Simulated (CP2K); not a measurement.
**PM3 run of CH5BClNO (SMILES NB(Cl)CO)**

Aim: the vertical singlet–triplet gap of CH5BClNO at PM3, from 2 runs. 

The results are computed with CP2K 2026.2.

6 further runs of the same task are left out: 4 that didn't finish, 2 set aside as unsound or not needed.

## (1) Starting point

The species is CH5BClNO (10 atoms), meant as a singlet with charge 0. SMILES: `NB(Cl)CO`. Geometry: relaxed at PBE0-D4/def2-TZVP. This is a higher conformer, about 10 kJ/mol above the lowest found by a separate search.

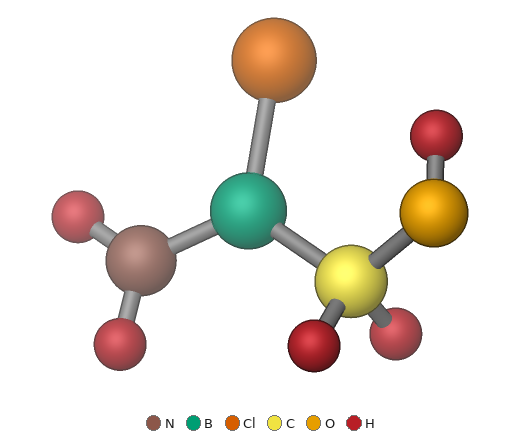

The structure, seen from a chosen angle (nitrogen brown, boron teal, chlorine orange, carbon yellow, oxygen amber, hydrogen red).

## (2) A single-point energy at PM3

File molecule.xyz:

```xyz
10

N     -1.481300     0.770100     0.263800
B     -0.131200     0.458300     0.272600
Cl     0.978400     1.531400     1.166200
C      0.484800    -0.764800    -0.509200
O      1.724500    -1.243900    -0.030200
H     -1.860400     1.585400     0.713900
H     -2.164100     0.196600    -0.201200
H     -0.217400    -1.606600    -0.495200
H      0.570000    -0.469000    -1.570200
H      2.179800    -0.508700     0.392200
```

File qs.inp:

```
&FORCE_EVAL
   METHOD QS
   &DFT
      ! Quickstep
      &QS
         METHOD PM3
         EPS_DEFAULT 1.0E-10
         &SE
            &COULOMB
               CUTOFF [angstrom] 50
               RC_RANGE [angstrom] 0
            &END COULOMB
            &EXCHANGE
               CUTOFF [angstrom] 50
               RC_RANGE [angstrom] 0
            &END EXCHANGE
         &END SE
      &END QS
      &POISSON
         PERIODIC NONE
         POISSON_SOLVER ANALYTIC
      &END POISSON
      &SCF
         SCF_GUESS ATOMIC
         EPS_SCF 1.0E-06
         MAX_SCF 150
         &DIAGONALIZATION
            ALGORITHM STANDARD
         &END DIAGONALIZATION
         &MIXING
            METHOD DIRECT_P_MIXING
            ALPHA 0.4
         &END MIXING
      &END SCF
      &PRINT
         &MOMENTS
            PERIODIC F
            REFERENCE COM
            MAX_MOMENT 1
         &END MOMENTS
         &MO ON
            ENERGIES T
            OCCUPATION_NUMBERS T
            NDIGITS 6
            &EACH
               QS_SCF 0
            &END EACH
            ADD_LAST NUMERIC
         &END MO
         &HIRSHFELD OFF
         &END HIRSHFELD
      &END PRINT
   &END DFT
   &SUBSYS
      ! vacuum box
      &CELL
         ABC 14.3 13.2 12.7
         PERIODIC NONE
      &END CELL
      &TOPOLOGY
         COORD_FILE_NAME molecule.xyz
         COORD_FILE_FORMAT XYZ
         &CENTER_COORDINATES
         &END CENTER_COORDINATES
      &END TOPOLOGY
   &END SUBSYS
&END FORCE_EVAL
&GLOBAL
   PROJECT_NAME qs
   RUN_TYPE ENERGY
   PRINT_LEVEL MEDIUM
&END GLOBAL
```

Run with:

```
$ OMP_NUM_THREADS=1 cp2k.psmp -i qs.inp > qs.out 2>&1
```

Output:

```text
CP2K| version string:                                       CP2K version 2026.2
[...]
 GLOBAL| Method name                                                        CP2K
[...]
 GLOBAL| Run type                                                         ENERGY
[...]
                             - Atoms:                                         10
[...]
                             - Spherical basis functions:                     25
[...]
 Number of electrons:                                                         30
[...]
     1 P_Mix/Diag. 0.40E+00    0.0     0.80866881       -31.1945192700 -3.12E+01
[...]
    18 DIIS/Diag.  0.29E-06    0.0     0.00000095       -37.8264293420 -1.69E-11
  *** SCF run converged in    18 steps ***
  Core-core repulsion energy [eV]:                           2112.95273473857605
  Core Hamiltonian energy [eV]:                             -1600.89669391942243
  Two-electron integral energy [eV]:                        -3082.73105913369682
  Electronic energy [eV]:                                   -3142.26222348627061
  Total energy [eV]:                                        -1029.30948874769456
  Atomic reference energy [eV]:                              1024.18905771863547
  Heat of formation [kcal/mol]:                              -118.07995402100657
[...]
 SE_DIPOLE| Moment [Debye]          4.14525138      -0.58089011       1.02638665
 SE_DIPOLE| Derivative [a.u.]       0.00000000       0.00000000       0.00000000
 ENERGY| Total FORCE_EVAL ( QS ) energy [hartree]            -37.826429341986341
[...]
```

Wall time 0.22 s (1 thread of Arm Neoverse V2, shared host).

## (3) The triplet at the same level

molecule.xyz is that of step 2.

File molecule.inp:

```
&GLOBAL
  PROJECT molecule
  RUN_TYPE ENERGY
  PRINT_LEVEL MEDIUM
&END GLOBAL

&FORCE_EVAL
  METHOD Quickstep
  &DFT
    MULTIPLICITY 3
    LSD T
    &QS
      METHOD PM3
      EPS_DEFAULT 1.0E-10
      &SE
        &COULOMB
          CUTOFF [angstrom] 50
          RC_RANGE [angstrom] 0
        &END COULOMB
        &EXCHANGE
          CUTOFF [angstrom] 50
          RC_RANGE [angstrom] 0
        &END EXCHANGE
      &END SE
    &END QS
    &POISSON
      PERIODIC NONE
      POISSON_SOLVER ANALYTIC
    &END POISSON
    &SCF
      SCF_GUESS ATOMIC
      EPS_SCF 1.0E-06
      MAX_SCF 150
      &DIAGONALIZATION
        ALGORITHM STANDARD
      &END DIAGONALIZATION
      &MIXING
        METHOD DIRECT_P_MIXING
        ALPHA 0.4
      &END MIXING
    &END SCF
    &PRINT
      &MOMENTS
        PERIODIC F
        REFERENCE COM
        MAX_MOMENT 1
      &END MOMENTS
      &MO ON
        ENERGIES T
        OCCUPATION_NUMBERS T
        NDIGITS 6
        &EACH
          QS_SCF 0
        &END EACH
        ADD_LAST NUMERIC
      &END MO
      &HIRSHFELD OFF
      &END HIRSHFELD
    &END PRINT
  &END DFT
  &SUBSYS
    &CELL
      ABC 14.3 13.2 12.7
      PERIODIC NONE
    &END CELL
    &TOPOLOGY
      COORD_FILE_NAME molecule.xyz
      COORD_FILE_FORMAT XYZ
      &CENTER_COORDINATES
      &END CENTER_COORDINATES
    &END TOPOLOGY
  &END SUBSYS
&END FORCE_EVAL
```

Run with:

```
$ OMP_NUM_THREADS=1 cp2k.psmp -i molecule.inp -o molecule.out
```

Output:

```text
CP2K| version string:                                       CP2K version 2026.2
[...]
 GLOBAL| Method name                                                        CP2K
[...]
 GLOBAL| Run type                                                         ENERGY
[...]
                             - Atoms:                                         10
[...]
                             - Spherical basis functions:                     25
[...]
 Number of electrons:                                                         16
[...]
     1 P_Mix/Diag. 0.40E+00    0.0     0.41349409       -31.1945192700 -3.12E+01
[...]
    42 DIIS/Diag.  0.69E-06    0.0     0.00000080       -37.6867845042 -4.29E-11
  *** SCF run converged in    42 steps ***
  Core-core repulsion energy [eV]:                           2112.95273473857605
  Core Hamiltonian energy [eV]:                             -1586.93500189111114
  Two-electron integral energy [eV]:                        -3103.05458462000888
  Electronic energy [eV]:                                   -3138.46229420111558
  Total energy [eV]:                                        -1025.50955946253953
  Atomic reference energy [eV]:                              1024.18905771863547
  Heat of formation [kcal/mol]:                               -30.45149604006772
[...]
 SE_DIPOLE| Moment [Debye]          2.60564155      -0.27310517       1.00260623
 SE_DIPOLE| Derivative [a.u.]       0.00000000       0.00000000       0.00000000
 ENERGY| Total FORCE_EVAL ( QS ) energy [hartree]            -37.686784504179258
[...]
```

It took 0.28 s on 1 thread of Arm Neoverse V2, shared host.

## (4) Results

At PM3:

```
                                        quantity            value
                           singlet: total energy     -37.82643 Eh
                          singlet: dipole moment           4.31 D
                            singlet: HOMO energy        -10.50 eV
                      singlet: heat of formation  -118.1 kcal/mol
                           triplet: total energy     -37.68678 Eh
                          triplet: dipole moment           2.81 D
     triplet: HOMO energy (highest over α and β)         -6.73 eV
                      triplet: heat of formation   -30.5 kcal/mol
vertical energy of the triplet above the singlet         3.800 eV
```

What this shows: At this shape the triplet lies 3.80 eV (88 kcal/mol) above the singlet.
